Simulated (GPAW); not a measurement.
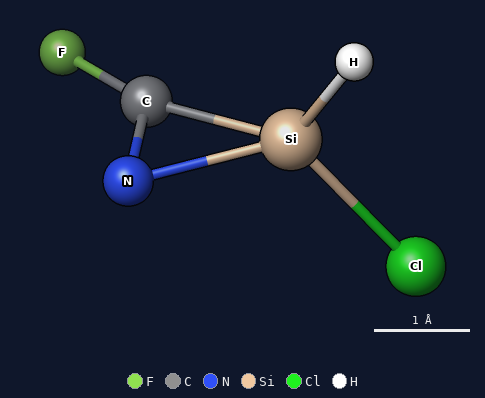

The structure (ball-and-stick view, seen at a tilt). Bond lengths as drawn: Cl–Si 2.02 Å, C–F 1.31 Å, C–N 1.27 Å, C–Si 1.76 Å, H–Si 1.47 Å and N–Si 1.77 Å.

## Run report: CHClFNSi, atomisation calculation

System: CHClFNSi.
Method: RPBE/plane waves, RKS, scalar-relativistic datasets (GPAW 26.7.0).

The geometry comes from this level: PBE0-D4/def2-TZVP.

### The input (CHClFNSi.py)
```python
from ase import Atoms
from ase.io import read
from gpaw import GPAW, PW

# Set up the molecule
mol = read('CHClFNSi.sdf')
mol.center(vacuum=4.5)

# Ground state
calc = GPAW(mode=PW(400), xc='RPBE', maxiter=100, symmetry='off', txt='-')
mol.calc = calc

e = mol.get_potential_energy()
e_mol = {'RPBE': e}

# Spin-polarised atoms
e_atom = {}
for symbol in sorted(set(mol.symbols)):
    atom = Atoms(symbol, cell=mol.cell, pbc=mol.pbc)
    atom.center()
    atom.calc = GPAW(mode=PW(400),
                     xc='RPBE',
                     maxiter=150,
                     symmetry='off',
                     hund=True,
                     txt=f'{symbol}_atom.txt')
    e = atom.get_potential_energy()
    e_atom[symbol] = {'RPBE': e}

atomisation = {xc: sum(e_atom[x][xc] for x in mol.symbols) - e_mol[xc] for xc in e_mol}
for xc, de in atomisation.items():
    print(f'{xc:32} {de:9.3f} eV')
```

### File CHClFNSi.sdf
```

     RDKit          3D

  6  6  0  0  0  0  0  0  0  0999 V2000
    0.1583   -2.2813   -0.6387 F   0  0  0  0  0  0  0  0  0  0  0  0
    0.2166   -1.0437   -0.2121 C   0  0  0  0  0  0  0  0  0  0  0  0
    1.2403   -0.3917    0.1610 N   0  0  0  0  0  0  0  0  0  0  0  0
   -0.2339    0.5932    0.2348 Si  0  0  1  0  0  4  0  0  0  0  0  0
   -0.5257    2.0702   -1.1165 Cl  0  0  0  0  0  0  0  0  0  0  0  0
   -0.8136    0.9894    1.5254 H   0  0  0  0  0  0  0  0  0  0  0  0
  2  1  1  0
  3  2  2  0
  4  3  1  0
  4  2  1  0
  5  4  1  0
  4  6  1  1
M  END
$$$$
```

Machine: 1 thread of AMD EPYC (Zen 3), 189 GiB of memory available, shared host.

Run as:
```bash
python3 -u CHClFNSi.py | tee CHClFNSi.out
```

### Output
```
__  _  _
 | _ |_)|_||  |
 |__||  | ||/\| - 26.7.0

units:  Angstrom and eV
cores:  1
OpenMP: False

Versions:
  Python: 3.12.14
  ASE:    3.29.0
  Numpy:  2.5.5
  Scipy:  1.18.1
  Libxc:  7.0.0

Input parameters:
  mode=PW(ecut=400.0),
  maxiter=100,
  symmetry=Symmetry(point_group=False, time_reversal=False),
  xc=XC(name='RPBE')

Diagonalizing LCAO Hamiltonian
Converting LCAO to pw mode
         .--------------------------.
        /|                          |
       / |                          |
      /  |                          |
     /   |                          |
    /    |                          |
   /     |                          |
  /      |                          |
 *       |                          |
 |       |       H                  |
 |       |                          |
 |       |        Si N              |
 |       |        C                 |
 |       |       F                  |
 |       .--------------------------.
 |      /                          /
 |     /                          /
 |    /                          /
 |   /                          /
 |  /                          /
 | /                          /
 |/                          /
 *--------------------------*

Atoms  # Å, Bohr magnetons
|   | symbol |        x |        y |        z |    initial magnetic moments |
|---|--------|----------|----------|----------|-----------------------------|
| 0 |      F | 5.471900 | 4.500000 | 4.977800 | ( 0.0000,  0.0000,  0.0000) |
| 1 |      C | 5.530200 | 5.737600 | 5.404400 | ( 0.0000,  0.0000,  0.0000) |
| 2 |      N | 6.553900 | 6.389600 | 5.777500 | ( 0.0000,  0.0000,  0.0000) |
| 3 |     Si | 5.079700 | 7.374500 | 5.851300 | ( 0.0000,  0.0000,  0.0000) |
| 4 |     Cl | 4.787900 | 8.851500 | 4.500000 | ( 0.0000,  0.0000,  0.0000) |
| 5 |      H | 4.500000 | 7.770700 | 7.141900 | ( 0.0000,  0.0000,  0.0000) |

Unit cell  # Å
| periodic |         x |         y |         z |   lengths |    angles |
|----------|-----------|-----------|-----------|-----------|-----------|
|       no | 11.053900 |  0.000000 |  0.000000 | 11.053900 | 90.000000 |
|       no |  0.000000 | 13.351500 |  0.000000 | 13.351500 | 90.000000 |
|       no |  0.000000 |  0.000000 | 11.641900 | 11.641900 | 90.000000 |

Number of symmetries: 1
Symmetry operations  # r_c * U_cc + t_c -> r_c
|   | kind |            matrix            |
|---|------|------------------------------|
| 0 |  E   |  1, 0, 0,  0, 1, 0,  0, 0, 1 |

BZ-sampling:
  Number of BZ points: 1
  Number of IBZ points: 1

  Monkhorst-Pack size: [1, 1, 1]
  Monkhorst-Pack shift: [0, 0, 0]

K-points  # in reciprocal-cell coordinates
|   |                                coordinates |     weight |
|---|--------------------------------------------|------------|
| 0 | (  0.00000000,   0.00000000,   0.00000000) | 1.00000000 |

Plane wave coefficients: 15582
Cutoff: 400.0 eV

Spin-components: 1 (collinear spins)
Bands:           21
Projectors:      28
Spin-degeneracy: 2
Datatype:        float64

  Storage: CPU
  Wave functions: 5_235_552 bytes (5_235_552 per core)
  Projectors: 10_720_416 bytes (10_720_416 per core)

Parallelization:
  kpt:    1
  domain: 1
  band:   1

Density:
  Valence electrons: 28.0
  Components: 1
  Grid points: [54 63 54]
  Charge: 0.0  # |e|

Potential:
  Grid points: [54 63 54]

species:
  F:
    name:    Fluorine
    Z:       9.0
    valence: 7
    core:    2
    charge:  0.0  # [|e|]
    file:    F.RPBE.gz
    compensation charges:
      type: gauss
      rc: 0.20  # [Å]
      lmax: 2
    cutoffs:
      filter: 1.14  # [Å]
      core: 0.74  # [Å]
    projectors
    | kind |    occ | energy [eV] | rcut [Å] |
    |------|--------|-------------|----------|
    |   2s |  2.000 |     -29.979 |    0.635 |
    |   2p |  5.000 |     -11.057 |    0.635 |
    |    s |        |      -2.768 |    0.635 |
    |    p |        |      16.154 |    0.635 |
    |    d |        |       0.000 |    0.635 |

    Using partial waves for F as LCAO basis

  C:
    name:    Carbon
    Z:       6.0
    valence: 4
    core:    2
    charge:  0.0  # [|e|]
    file:    C.RPBE.gz
    compensation charges:
      type: gauss
      rc: 0.20  # [Å]
      lmax: 2
    cutoffs:
      filter: 1.14  # [Å]
      core: 1.14  # [Å]
    projectors
    | kind |    occ | energy [eV] | rcut [Å] |
    |------|--------|-------------|----------|
    |   2s |  2.000 |     -13.815 |    0.635 |
    |   2p |  2.000 |      -5.254 |    0.635 |
    |    s |        |      13.396 |    0.635 |
    |    p |        |      21.957 |    0.635 |
    |    d |        |       0.000 |    0.635 |

    Using partial waves for C as LCAO basis

  N:
    name:    Nitrogen
    Z:       7.0
    valence: 5
    core:    2
    charge:  0.0  # [|e|]
    file:    N.RPBE.gz
    compensation charges:
      type: gauss
      rc: 0.18  # [Å]
      lmax: 2
    cutoffs:
      filter: 1.11  # [Å]
      core: 0.96  # [Å]
    projectors
    | kind |    occ | energy [eV] | rcut [Å] |
    |------|--------|-------------|----------|
    |   2s |  2.000 |     -18.658 |    0.603 |
    |   2p |  3.000 |      -7.050 |    0.529 |
    |    s |        |       8.553 |    0.603 |
    |    p |        |      20.161 |    0.529 |
    |    d |        |       0.000 |    0.577 |

    Using partial waves for N as LCAO basis

  Si:
    name:    Silicon
    Z:       14.0
    valence: 4
    core:    10
    charge:  0.0  # [|e|]
    file:    Si.RPBE.gz
    compensation charges:
      type: gauss
      rc: 0.33  # [Å]
      lmax: 2
    cutoffs:
      filter: 1.86  # [Å]
      core: 2.06  # [Å]
    projectors
    | kind |    occ | energy [eV] | rcut [Å] |
    |------|--------|-------------|----------|
    |   3s |  2.000 |     -10.793 |    1.058 |
    |   3p |  2.000 |      -4.075 |    1.058 |
    |    s |        |      16.418 |    1.058 |
    |    p |        |      23.136 |    1.058 |
    |    d |        |       0.000 |    1.058 |

    Using partial waves for Si as LCAO basis

  Cl:
    name:    Chlorine
    Z:       17.0
    valence: 7
    core:    10
    charge:  0.0  # [|e|]
    file:    Cl.RPBE.gz
    compensation charges:
      type: gauss
      rc: 0.25  # [Å]
      lmax: 2
    cutoffs:
      filter: 1.40  # [Å]
      core: 1.49  # [Å]
    projectors
    | kind |    occ | energy [eV] | rcut [Å] |
    |------|--------|-------------|----------|
    |   3s |  2.000 |     -20.687 |    0.794 |
    |   3p |  5.000 |      -8.572 |    0.794 |
    |    s |        |       6.524 |    0.794 |
    |    p |        |      18.639 |    0.794 |
    |    d |        |       0.000 |    0.794 |

    Using partial waves for Cl as LCAO basis

  H:
    name:    Hydrogen
    Z:       1.0
    valence: 1
    core:    0
    charge:  0.0  # [|e|]
    file:    H.RPBE.gz
    compensation charges:
      type: gauss
      rc: 0.15  # [Å]
      lmax: 2
    cutoffs:
      filter: 0.85  # [Å]
      core: 0.53  # [Å]
    projectors
    | kind |    occ | energy [eV] | rcut [Å] |
    |------|--------|-------------|----------|
    |   1s |  1.000 |      -6.572 |    0.476 |
    |    s |        |      20.639 |    0.476 |
    |    p |        |       0.000 |    0.476 |

    Using partial waves for H as LCAO basis

Reference energy: -25690.728483  # eV

eigensolver:
  PPCG
  Converge bands: occupied
  niter=2

density mixing:
  MSR1-Mixer
  Pratt-step length: 0.05
  Maximum mixing coefficient: 0.75
  Old densities: 10
  SVD Regularization: 0.005
  Good broyden scale: 1.0
  Trust region scale: 1.0
  Backstep threshold: 4.0
  History deletion threshold: 6.0
  Fourier metric: weight=20.0, sigma=0.015

occupation numbers:
  # Zero width

poisson solver:
  ecut: 3200.0  # eV

xc functional:
  name: RPBE with 2 nearest neighbor stencil

Initialization done in: 7.309 s

convergence criteria:
- Maximum [total energy] change in last 3 cyles: 0.0005 eV / valence electron
- Maximum integral of absolute [dens]ity change: 0.0001 electrons / valence electron
- Maximum integral of absolute [eigenst]ate change: 4e-08 eV^2 / valence electron
maximum number of iterations: 100

SCF iterations
|iter     |     time |      energy | eigst |  dens |
|---------|----------|-------------|-------|-------|
|iter:   1| 00:00:09 |  -29.385723 | +0.21 |       |
|iter:   2| 00:00:13 |  -28.979656 | -1.61 | -0.86 |
|iter:   3| 00:00:16 |  -27.372280 | -0.99 | -0.89 |
|iter:   4| 00:00:19 |  -27.312657 | -1.71 | -1.41 |
|iter:   5| 00:00:23 |  -27.303948 | -2.44 | -1.82 |
|iter:   6| 00:00:27 |  -27.301939c| -3.20 | -2.11 |
|iter:   7| 00:00:31 |  -27.302278c| -4.63 | -2.61 |
|iter:   8| 00:00:35 |  -27.302321c| -5.67 | -3.11 |
|iter:   9| 00:00:39 |  -27.302323c| -6.66 | -3.68 |
|iter:  10| 00:00:43 |  -27.302323c| -7.52c| -4.26c|

Converged in 10 steps
SCF loop duration: 35.662 s (3.566 s/step)
Energy contributions relative to reference atoms: (reference = -25690.728483)

Energy contributions:
  Kinetic:          24.090257
  Coulomb:         -21.401034
  Zero:              0.138870
  External:          0.000000
  Xc:              -30.130416
  Entropy:           0.000000
  Spinorbit:         0.000000
  ----------------------------
  Free energy:     -27.302323
  Extrapolated:    -27.302323

dipole moment: (-0.347493, 0.215057, 0.147494)  # |e|*Ang

Fermi level: -3.754
Eigenvalues  # (at kpt = [0.000, 0.000, 0.000])
| band index |      eig [eV] | occ [0-2] |
|------------|---------------|-----------|
|          0 |       -31.813 |     2.000 |
|        ... |               |           |
|          6 |       -11.647 |     2.000 |
|          7 |       -10.830 |     2.000 |
|          8 |       -10.064 |     2.000 |
|          9 |        -9.122 |     2.000 |
|         10 |        -8.564 |     2.000 |
|         11 |        -8.099 |     2.000 |
|         12 |        -8.011 |     2.000 |
|         13 |        -5.971 |     2.000 |
|         14 |        -1.538 |     0.000 |
|         15 |        -1.330 |     0.000 |
|         16 |        -0.775 |     0.000 |
|         17 |        -0.266 |     0.000 |
|         18 |         0.310 |     0.000 |
|         19 |         0.685 |     0.000 |
|         20 |         0.787 |     0.000 |

Gap: 4.433 eV
Transition (v -> c):
  (s=0, k=0, n=13, [0.00, 0.00, 0.00]) -> (s=0, k=0, n=14, [0.00, 0.00, 0.00])
No difference between direct/indirect transitions
vacuum-level: 0.401  # V
RPBE                                22.597 eV
```

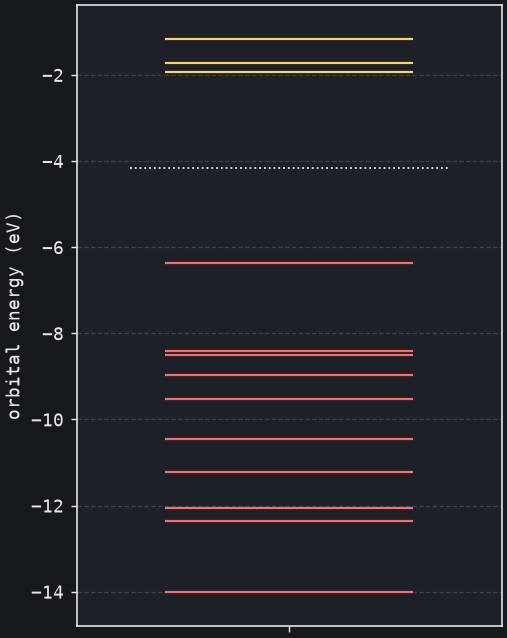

Orbital energies near the frontier; the dotted line parts filled from empty levels, and levels within 0.02 eV of each other stand side by side. Highest filled −6.37 eV, lowest empty −1.94 eV, 4.43 eV apart.

### Key numbers

- outcome: converged
- energy relative to the program's reference atoms: −27.3023 eV
- atomisation energy: 22.597 eV
- HOMO: −6.37 eV
- LUMO: −1.94 eV
- dipole moment: 2.09 D
- wall time: 4 min
- peak memory: 1.1 GiB
